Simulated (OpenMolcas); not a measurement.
# HF/cc-pV(T+d)Z (RICD fitting, C-PCM toluene) run of CH5BCl− (SMILES C[BH2-]Cl)

What is the vertical singlet–triplet gap of CH5BCl− at HF/cc-pV(T+d)Z (RICD fitting, C-PCM toluene)? 

The calculation is run with OpenMolcas 26.06.

1 further run of the same task is left out (set aside as unsound or not needed).

## 1. The system as given

CH5BCl−: 8 atoms, total charge -1, spin state singlet. SMILES: `C[BH2-]Cl`. The shape is that of a GFN2-xTB optimisation.

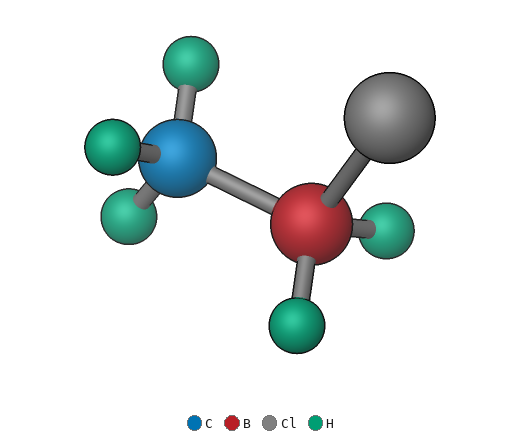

The structure, seen from a chosen angle (carbon blue, boron red, chlorine grey, hydrogen teal).

## 2. Energy and gradient at HF/cc-pV(T+d)Z (RICD fitting, C-PCM toluene)

run.input

```
* CH5BCl Hartree-Fock

&GATEWAY
  BasLib=$CurrDir
  BasisSet
  C.cc-pVTpdZ....
  C1 -0.250810 0.813210 -0.116160 angstrom
  End of Basis
  BasisSet
  B.cc-pVTpdZ....
  B2 0.045260 -0.779890 0.071810 angstrom
  End of Basis
  BasisSet
  Cl.cc-pVTpdZ....
  Cl3 1.891270 -0.985600 0.462900 angstrom
  End of Basis
  BasisSet
  H.cc-pVTpdZ....
  H4 -0.018060 1.387960 0.783050 angstrom
  H5 0.327230 1.249260 -0.933990 angstrom
  H6 -1.308080 0.980960 -0.342480 angstrom
  H7 -0.541280 -1.254220 1.016390 angstrom
  H8 -0.145530 -1.411680 -0.941510 angstrom
  End of Basis
  RICD
  aCD
  RF-Input
  PCM-Model
  Solvent=toluene
  Conductor
  End of RF-Input

&SEWARD

&SCF
  Charge=-1
  PrOrbitals=0

&ALASKA
```

The basis set cc-pV(T+d)Z is read from a file made from the Basis Set Exchange's data (not shown).

On the command line:

```bash
$ export MOLCAS_MEM=1860
$ pymolcas run.input > run.log
```

Output:

```text
--- Start Module: gateway ---
[...]
--- Stop Module: gateway /rc=_RC_ALL_IS_WELL_ ---
[...]
      Basis functions          169
[...]
--- Start Module: scf ---
[...]
       Convergence after  13 Iterations
[...]
::    Total SCF energy                               -525.1123206849
[...]
      Total spin, S                                     0.0000000000
[...]
      Total electronic charge=   34.000000
      Total            charge=   -1.000000
[...]
      Dipole Moment (debye):
      Origin of the operator (angstrom)=    0.9827   -0.5131    0.2406
                   X=  1.0416E+00               Y=  1.4526E+00               Z=  8.8843E-02           Total=  1.7897E+00
      Center of Charge (angstrom)
[...]
--- Stop Module: scf /rc=_RC_ALL_IS_WELL_ ---
[...]
--- Start Module: alaska ---
[...]
 *              Molecular gradients               *
 **************************************************
  Irreducible representation: a
 ------------------------------------------------------------------------------------------
                              X                       Y                       Z
 ------------------------------------------------------------------------------------------
  C1                3.46832404092723E-03    3.02372093969883E-04    7.44171336290345E-04
  B2                1.38074999291335E-02   -1.19408207298695E-02    3.14829022011864E-03
  CL3              -2.65220304806792E-02    4.59939842840074E-03   -5.75248435544085E-03
  H4                6.50226722104269E-04    1.15062683560252E-03    1.51293739868530E-03
  H5                1.20039500422298E-03    9.05298043464287E-04   -1.31936322243087E-03
  H6               -1.42349673307818E-03   -9.37835045951685E-04   -2.18960721162675E-04
  H7                5.09806475584917E-03    2.78690035300055E-03   -2.53504330505550E-03
  H8                3.72101676140846E-03    3.13406002150285E-03    4.42045264898372E-03
[...]
--- Stop Module: alaska /rc=_RC_ALL_IS_WELL_ ---
[...]
```

It took 35 s on 1 thread of Arm Neoverse V1, shared host; peak memory 0.44 GiB.

## 3. The triplet, same level

run.inp

```
&GATEWAY
  BasLib=$CurrDir
  BasisSet
  C.cc-pVTpdZ....
  C1 -0.250810 0.813210 -0.116160 angstrom
  End of Basis
  BasisSet
  B.cc-pVTpdZ....
  B2 0.045260 -0.779890 0.071810 angstrom
  End of Basis
  BasisSet
  Cl.cc-pVTpdZ....
  Cl3 1.891270 -0.985600 0.462900 angstrom
  End of Basis
  BasisSet
  H.cc-pVTpdZ....
  H4 -0.018060 1.387960 0.783050 angstrom
  H5 0.327230 1.249260 -0.933990 angstrom
  H6 -1.308080 0.980960 -0.342480 angstrom
  H7 -0.541280 -1.254220 1.016390 angstrom
  H8 -0.145530 -1.411680 -0.941510 angstrom
  End of Basis
  RICD
  aCD
  RF-Input
  PCM-Model
  Solvent=toluene
  Conductor
  End of RF-Input

&SEWARD

&SCF
  UHF
  Charge=-1
  Spin=3
  PrOrbitals=0

&ALASKA
```

The basis set cc-pV(T+d)Z is read from a file made from the Basis Set Exchange's data (not shown).

On the command line:

```bash
$ export MOLCAS_MEM=1860
$ pymolcas run.inp > run.log
```

Output:

```text
--- Start Module: gateway ---
[...]
--- Stop Module: gateway /rc=_RC_ALL_IS_WELL_ ---
[...]
      Basis functions          169
[...]
--- Start Module: scf ---
[...]
       Convergence after  60 Iterations
[...]
::    Total SCF energy                               -524.8436693487
[...]
      Total spin, S                                     1.0045050504
[...]
      Total electronic charge=   34.000000
      Total            charge=   -1.000000
[...]
      Dipole Moment (debye):
      Origin of the operator (angstrom)=    0.9827   -0.5131    0.2406
                   X=  8.2040E+00               Y= -3.0805E+00               Z=  1.8985E+00           Total=  8.9666E+00
      Center of Charge (angstrom)
[...]
--- Stop Module: scf /rc=_RC_ALL_IS_WELL_ ---
[...]
--- Start Module: alaska ---
[...]
 *              Molecular gradients               *
 **************************************************
  Irreducible representation: a
 ------------------------------------------------------------------------------------------
                              X                       Y                       Z
 ------------------------------------------------------------------------------------------
  C1                1.64903425631824E-03   -1.22384319727438E-01    1.02362172713941E-02
  B2               -2.43281748477839E-02    1.10148769118680E-01   -1.48429162789705E-02
  CL3               3.65257988196532E-04   -6.14352349555158E-03    6.36716962584050E-04
  H4               -3.59338236735275E-03    1.81972353592146E-02   -6.05744604188296E-03
  H5               -5.09421749550409E-03    1.87827050553362E-02    1.30849427880353E-03
  H6                2.21601381307841E-02    1.81420715580909E-02    3.00586174466161E-03
  H7                4.97357076446669E-03   -1.83387365754553E-02    4.44433164452196E-04
  H8                3.86777357088386E-03   -1.84042012928169E-02    5.26863889893558E-03
[...]
--- Stop Module: alaska /rc=_RC_ALL_IS_WELL_ ---
[...]
```

It took 2 min on 1 thread of Arm Neoverse V1, shared host; peak memory 0.44 GiB.

## 4. Summary of results

Level: HF/cc-pV(T+d)Z (RICD fitting, C-PCM toluene).

```
                                                      quantity          value
                                         singlet: total energy  -525.11232 Eh
                                          singlet: HOMO energy       -7.89 eV
                                          singlet: LUMO energy        6.19 eV
singlet: HOMO–LUMO gap (to an unbound level, set by the basis)       14.08 eV
                             singlet: largest force on an atom     1.415 eV/Å
                                         triplet: total energy  -524.84367 Eh
                   triplet: HOMO energy (highest over α and β)       -0.18 eV
                    triplet: LUMO energy (lowest over α and β)        0.40 eV
                                                 triplet: ⟨S²⟩          2.014
                             triplet: largest force on an atom     6.316 eV/Å
              vertical energy of the triplet above the singlet       7.310 eV
```

What this shows: At this shape the triplet lies 7.31 eV (705 kJ/mol) above the singlet. For an anion a state so high probably lies above electron detachment. The largest force (singlet) is 1.42 eV/Å: the shape isn't a stationary point for this species at this level. Mulliken charges (singlet) run from -0.53 on Cl3 to +0.06 on H4; they depend strongly on the basis.
